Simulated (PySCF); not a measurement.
C6H20B2N2: geometry relaxation

- system: C6H20B2N2
- method: PBE0-D3(BJ)/ma-def2-SVP geometry optimisation, gas phase (PySCF 2.14.0)

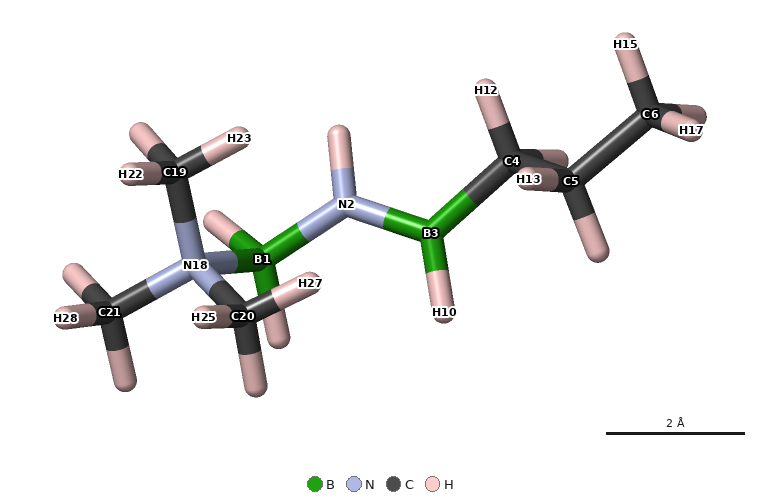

**Figure 1.** The input geometry (stick view, seen at an oblique angle; atoms are numbered from 1 in the order of the input).

## Input file
```
{"job": {"xc": "PBE0", "basis": "ma-def2-SVP", "d3": "d3bj", "grid": 1, "kind": "geom"}, "charge": 0, "multiplicity": 1}
B      3.340880    -0.055669    -0.350767
N      1.970752     0.378025     0.078262
B      0.836762    -0.372418     0.317305
C     -0.509045     0.321263     0.833545
C     -1.787479    -0.259705     0.225533
C     -3.048923     0.371232     0.807203
H      3.565750    -1.197886    -0.120558
H      4.191857     0.698198     0.011543
H      1.902593     1.367974     0.271665
H      0.864196    -1.535833     0.137752
H     -0.566797     0.190362     1.919237
H     -0.501938     1.402981     0.661814
H     -1.776414    -0.106805    -0.857595
H     -1.811085    -1.337126     0.402015
H     -3.061158     1.444717     0.624432
H     -3.092234     0.209630     1.882942
H     -3.942309    -0.061165     0.359026
N      3.396253     0.044884    -2.051528
C      3.041914     1.394550    -2.476028
C      2.451939    -0.907576    -2.624544
C      4.747118    -0.272078    -2.498445
H      3.092940     1.489777    -3.565326
H      2.030548     1.618130    -2.143929
H      3.725550     2.108618    -2.021356
H      2.426648    -0.827598    -3.715493
H      2.741504    -1.916621    -2.342505
H      1.462828    -0.715040    -2.215159
H      4.819670    -0.230410    -3.589548
H      5.014510    -1.268941    -2.156487
H      5.449403     0.435135    -2.063198
```

The first line tells a small driver script what to run in PySCF; the rest is the geometry in Å.

Hardware: 1 CPU thread, shared host.

Command:
```bash
OMP_NUM_THREADS=1 python <driver script> task.json out
```

## The program's output
```
step   0  E = -399.19749395  max force = 0.019654
step   1  E = -399.20221793  max force = 0.004286
step   2  E = -399.20235758  max force = 0.000410
step   3  E = -399.20239436  max force = 0.000680
step   4  E = -399.20240830  max force = 0.000885
step   5  E = -399.20240129  max force = 0.000598
step   6  E = -399.20240362  max force = 0.000099
step   7  E = -399.20240841  max force = 0.000142
optimisation converged
```

## Trajectory as extended XYZ (Å, eV, eV/Å), 3 of the 8 frames kept, from step=0 to step=7
```
30
Properties=species:S:1:pos:R:3:forces:R:3 step=0 energy=-10862.71711
B     3.3409   -0.0557   -0.3508   -0.7165   0.2609  -0.4969
N     1.9708    0.3780    0.0783    0.6065   0.1708  -0.1211
B     0.8368   -0.3724    0.3173   -0.8409   1.0107   0.5278
C    -0.5091    0.3213    0.8336    0.0597  -0.6072  -0.5742
C    -1.7875   -0.2597    0.2255   -0.0241   0.5316   0.5379
C    -3.0489    0.3712    0.8072    0.4367  -0.3605  -0.3858
H     3.5657   -1.1979   -0.1206    0.2259  -0.8366   0.0524
H     4.1919    0.6982    0.0115    0.6189   0.4763   0.1206
H     1.9026    1.3680    0.2717   -0.1455   0.2178   0.1152
H     0.8642   -1.5358    0.1378    0.0464  -0.9896  -0.1486
H    -0.5668    0.1904    1.9192    0.0630  -0.0519   0.4360
H    -0.5019    1.4030    0.6618    0.1254   0.3770  -0.0039
H    -1.7764   -0.1068   -0.8576   -0.0137  -0.0643  -0.3744
H    -1.8111   -1.3371    0.4020    0.0025  -0.4008  -0.0551
H    -3.0612    1.4447    0.6244   -0.0539   0.4468  -0.0334
H    -3.0922    0.2096    1.8829   -0.0696  -0.0285   0.4498
H    -3.9423   -0.0612    0.3590   -0.4286  -0.1135  -0.1190
N     3.3963    0.0449   -2.0515    0.0953  -0.0057   0.2040
C     3.0419    1.3945   -2.4760   -0.0229   0.0970  -0.0363
C     2.4519   -0.9076   -2.6245   -0.0761  -0.0922  -0.0249
C     4.7471   -0.2721   -2.4985    0.0973  -0.0180   0.0366
H     3.0929    1.4898   -3.5653    0.0165  -0.0193  -0.2658
H     2.0305    1.6181   -2.1439   -0.3114   0.0716   0.0868
H     3.7256    2.1086   -2.0214    0.2308   0.2203   0.1619
H     2.4266   -0.8276   -3.7155    0.0095   0.0633  -0.2766
H     2.7415   -1.9166   -2.3425    0.1070  -0.3326   0.1120
H     1.4628   -0.7150   -2.2152   -0.3011   0.0597   0.0706
H     4.8197   -0.2304   -3.5896   -0.0208   0.0106  -0.2805
H     5.0145   -1.2689   -2.1565    0.0755  -0.3406   0.1281
H     5.4494    0.4351   -2.0632    0.2081   0.2471   0.1568
30
Properties=species:S:1:pos:R:3:forces:R:3 step=4 energy=-10862.85083
B     3.3095    0.0161   -0.4501   -0.0305   0.0018  -0.0161
N     1.9506    0.4616    0.0192    0.0106  -0.0138   0.0062
B     0.8407   -0.3171    0.3602   -0.0004   0.0455  -0.0016
C    -0.4898    0.2950    0.9629    0.0093  -0.0294  -0.0190
C    -1.7762   -0.2369    0.3291   -0.0028   0.0167   0.0301
C    -3.0501    0.3197    0.9493    0.0122  -0.0040  -0.0202
H     3.5558   -1.1552   -0.1979    0.0108  -0.0169   0.0083
H     4.2067    0.7888   -0.1253    0.0140   0.0138   0.0026
H     1.8636    1.4538    0.2219   -0.0041   0.0035  -0.0020
H     0.9101   -1.5201    0.1786   -0.0009  -0.0246  -0.0013
H    -0.4969    0.0329    2.0400   -0.0126   0.0050   0.0126
H    -0.4785    1.4009    0.9284   -0.0051   0.0065  -0.0029
H    -1.7757   -0.0144   -0.7534    0.0010   0.0096  -0.0105
H    -1.7823   -1.3384    0.3997   -0.0006  -0.0114   0.0002
H    -3.0997    1.4156    0.8425    0.0009   0.0107   0.0056
H    -3.0986    0.0950    2.0271    0.0034  -0.0097   0.0082
H    -3.9537   -0.1007    0.4800   -0.0088  -0.0010  -0.0030
N     3.3760    0.0555   -2.1336    0.0042  -0.0006  -0.0046
C     3.0592    1.4064   -2.6181    0.0013  -0.0074   0.0020
C     2.4186   -0.9114   -2.6926    0.0043   0.0060   0.0047
C     4.7430   -0.3120   -2.5269   -0.0092   0.0021   0.0043
H     3.1414    1.4544   -3.7160   -0.0031  -0.0016  -0.0004
H     2.0359    1.6626   -2.3162    0.0001   0.0012   0.0026
H     3.7557    2.1223   -2.1627    0.0027   0.0022  -0.0034
H     2.4520   -0.8929   -3.7940   -0.0019  -0.0013  -0.0018
H     2.6684   -1.9145   -2.3260   -0.0009  -0.0016   0.0005
H     1.4094   -0.6579   -2.3462    0.0009   0.0001   0.0024
H     4.8380   -0.3338   -3.6246   -0.0022   0.0009   0.0012
H     4.9783   -1.3002   -2.1123    0.0023  -0.0024  -0.0025
H     5.4452    0.4178   -2.1054    0.0051   0.0000  -0.0022
30
Properties=species:S:1:pos:R:3:forces:R:3 step=7 energy=-10862.85083
B     3.3201    0.0328   -0.4646    0.0010  -0.0006   0.0001
N     1.9679    0.4860    0.0168    0.0000   0.0040   0.0073
B     0.8633   -0.2871    0.3858    0.0013  -0.0065  -0.0014
C    -0.4641    0.3277    0.9917   -0.0011   0.0030   0.0047
C    -1.7493   -0.1721    0.3302    0.0007  -0.0015  -0.0072
C    -3.0246    0.3455    0.9798   -0.0017  -0.0002   0.0048
H     3.5784   -1.1303   -0.1830   -0.0014   0.0020  -0.0010
H     4.2201    0.8187   -0.1769   -0.0020  -0.0012  -0.0032
H     1.8817    1.4819    0.2011    0.0007  -0.0003  -0.0006
H     0.9321   -1.4943    0.2243   -0.0005   0.0035   0.0012
H    -0.4888    0.0390    2.0620   -0.0004   0.0011  -0.0014
H    -0.4424    1.4342    0.9841    0.0023  -0.0015  -0.0008
H    -1.7481    0.1115   -0.7385   -0.0008  -0.0020   0.0017
H    -1.7543   -1.2763    0.3396    0.0007   0.0024   0.0005
H    -3.0721    1.4465    0.9476    0.0023  -0.0009   0.0007
H    -3.0762    0.0480    2.0401   -0.0028   0.0009  -0.0017
H    -3.9276   -0.0415    0.4811    0.0015   0.0031  -0.0017
N     3.3564    0.0256   -2.1487   -0.0001  -0.0012   0.0006
C     3.0449    1.3662   -2.6638   -0.0007   0.0009  -0.0016
C     2.3789   -0.9450   -2.6641   -0.0003  -0.0022  -0.0016
C     4.7117   -0.3673   -2.5571    0.0026  -0.0002   0.0009
H     3.0968    1.3810   -3.7645   -0.0021  -0.0006  -0.0004
H     2.0339    1.6458   -2.3416    0.0008   0.0004   0.0018
H     3.7634    2.0854   -2.2495    0.0015  -0.0009  -0.0018
H     2.4022   -0.9664   -3.7658   -0.0014   0.0009   0.0002
H     2.6160   -1.9383   -2.2635    0.0010  -0.0003  -0.0011
H     1.3772   -0.6633   -2.3183   -0.0001  -0.0010   0.0017
H     4.7870   -0.4118   -3.6556   -0.0005   0.0002  -0.0003
H     4.9420   -1.3502   -2.1276   -0.0003  -0.0009  -0.0007
H     5.4308    0.3615   -2.1628   -0.0004  -0.0005   0.0003
```

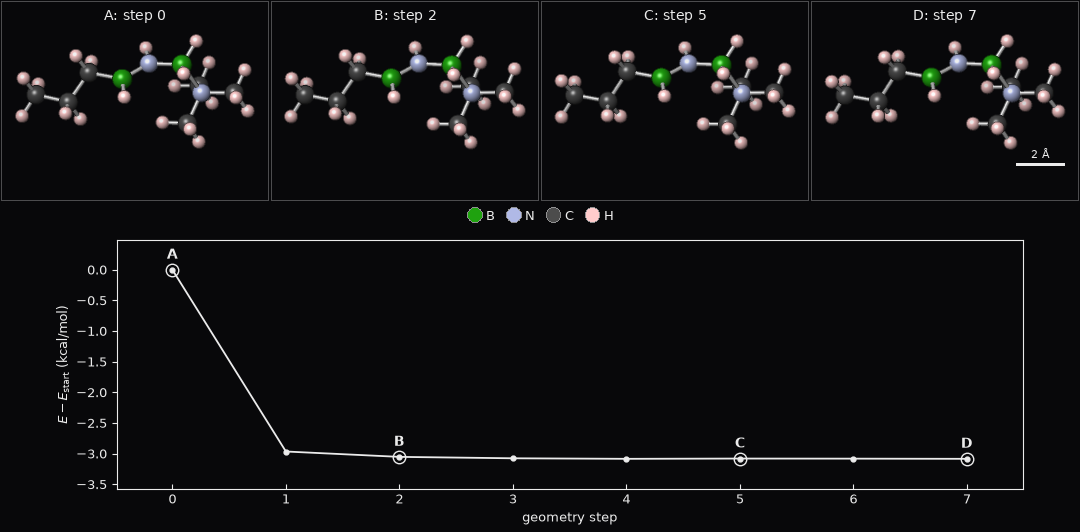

**Figure 2.** Frames of the relaxation (ball-and-stick view, seen at a tilt) above the curves, on which the letters mark them (steps are counted from 0).

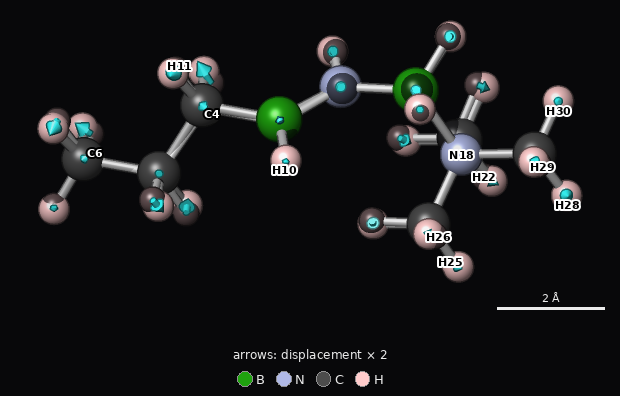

**Figure 3.** Start (faint) and end (solid) with the displacements as teal arrows, magnified 2 times (ball-and-stick view, seen at a tilt). The two geometries are laid on each other by the best rigid fit. Over 7 geometry steps the energy falls by 3.08 kcal/mol. Largest force component: 1 eV/Å at the start, 0.0073 eV/Å at the end. H12 moves most after the best rigid fit: 0.29 Å. Largest moves by element: H 0.29 Å, C 0.12 Å, N 0.10 Å, B 0.10 Å. Distances before and after: B3–H10 1.178 → 1.220 Å, B1–H7 1.187 → 1.224 Å, B1–H8 1.193 → 1.229 Å, B1–N18 1.705 → 1.684 Å. Among the angles that change: N2–B1–N18 107.3° → 109.9°, N2–B3–C4 120.7° → 123.3°. (Atoms are counted from 1 in the order of the input.)

## Key numbers

```json
{"quantity": "outcome", "value": "converged"}
{"quantity": "total energy", "value": "−399.202408 hartree"}
{"quantity": "dipole moment", "value": "5.25 D"}
{"quantity": "point group", "value": "C1"}
{"quantity": "wall time", "value": "5.2 min"}
{"quantity": "peak memory", "value": "1.6 GiB"}
```

Hardware used: one thread of Arm Neoverse V2. The machine was shared with other jobs.
